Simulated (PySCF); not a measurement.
```xyz
16

C    -2.2494   -0.3545    0.2648
C    -1.1601    0.6318    0.0206
F    -1.6248    1.9085   -0.1105
C     0.1405    0.3899   -0.0648
C     1.1002    1.5179   -0.2983
F     2.1246    1.1312   -1.1427
Si    0.8260   -1.3643    0.1438
O     2.4392   -1.3525    0.2356
H    -2.0923   -0.8739    1.2073
H    -3.2054    0.1622    0.2977
H    -2.2749   -1.0988   -0.5281
H     1.5811    1.8218    0.6395
H     0.6228    2.3840   -0.7662
H     0.4471   -1.9032    1.4444
H     0.3501   -2.1620   -0.9896
H     2.9677   -0.8291   -0.3650
```

Geometry: GFN2-xTB.

These are results of PBE0/pcSseg-1, SCF density, gas phase, non-relativistic (PySCF), not measurements.

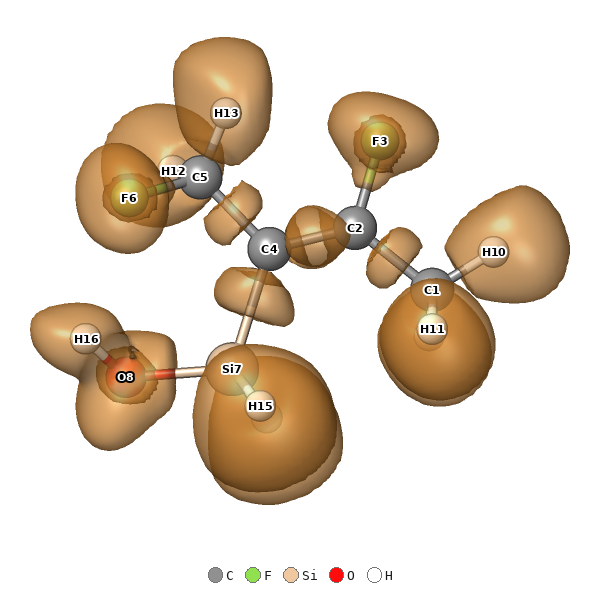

C4H8F2OSi (SMILES C/C(F)=C(/CF)[SiH2]O). Isosurface of the electron localisation function at 0.75 (orange), seen across its widest extent. Core shells and regions of very low density are left out.

### Identify the bonds, lone pairs and shells in this picture.

At this value the surface marks out three regions between bonded C–C atoms (shared pairs), one region between bonded C–Si atoms (shared pairs), seven regions around hydrogen nuclei, two regions on F in which the atom's valence shell and bonds are merged and one joined region spread over several atoms (H, O), in which their bonds and any lone pairs are merged.

Values along some short contacts:
C–C (1.33 Å): the ELF peaks at about 0.95 between the atoms; a multiple bond. C–F (1.36 Å): the ELF peaks at about 0.85 between the atoms (a shared but strongly polarised pair).

The PBE0/pcSseg-1 NMR shielding run behind this (16 atoms in its input) took 37 s of wall time on one thread of Arm Neoverse V1, with a peak memory of 0.83 GiB. The host was shared with other jobs.
